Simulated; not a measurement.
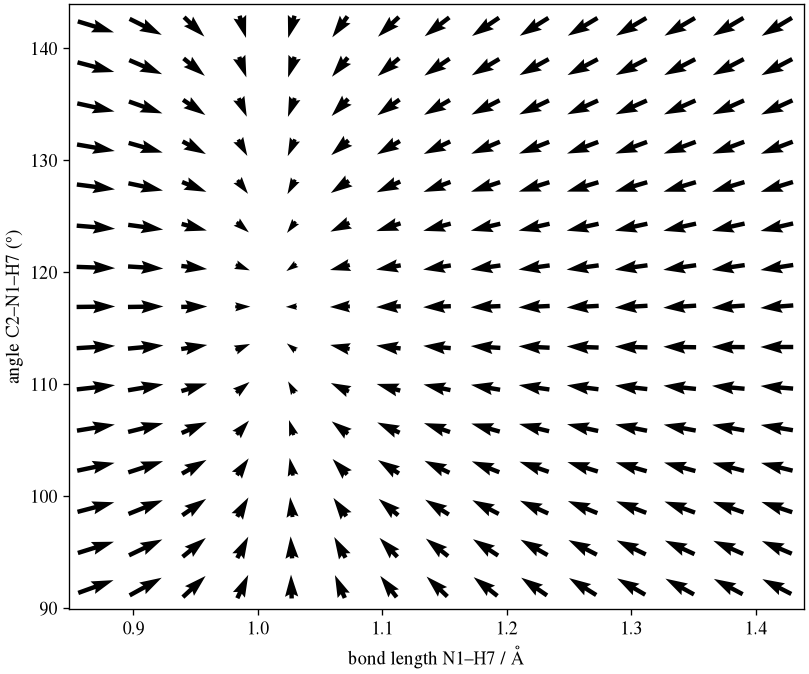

C2H2BrNSe, SMILES NC1=C(Br)[Se]1. The first coordinate is: bond length N1–H7; the second: angle C2–N1–H7. Nothing is relaxed (all other coordinates rigid). The scan uses a 15 × 15 grid. Points are written as (first, second). The calculation used RKS PBE0-D4/def2-SVP.

The picture shows arrows along the force (downhill), their lengths compressed.

Question: The arrows alone are given. Where is the energy lowest?

Answer: The arrows converge at about (1.012 Å, 117°) (read from the interpolated surface).

The energy map of the same scan:

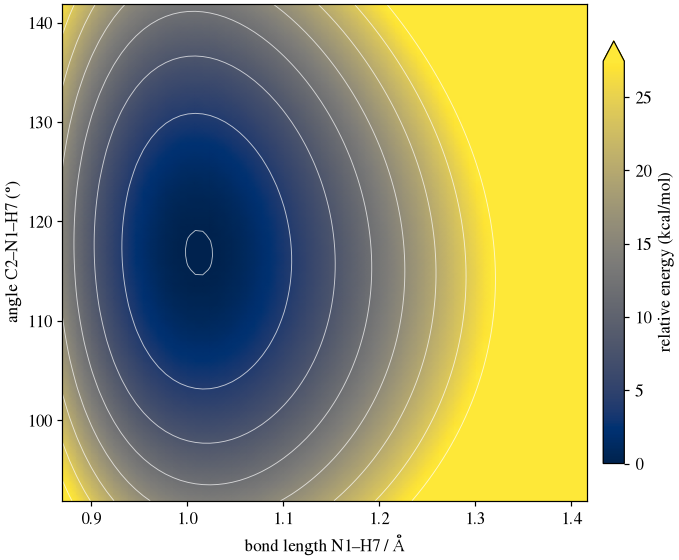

Energies are in kcal/mol, from the lowest grid point; between grid points the surface is interpolated.

Timing: the run behind this (7 atoms in its input) took 24 min on one thread of Arm Neoverse V2. The host was shared, and the program was a development build.
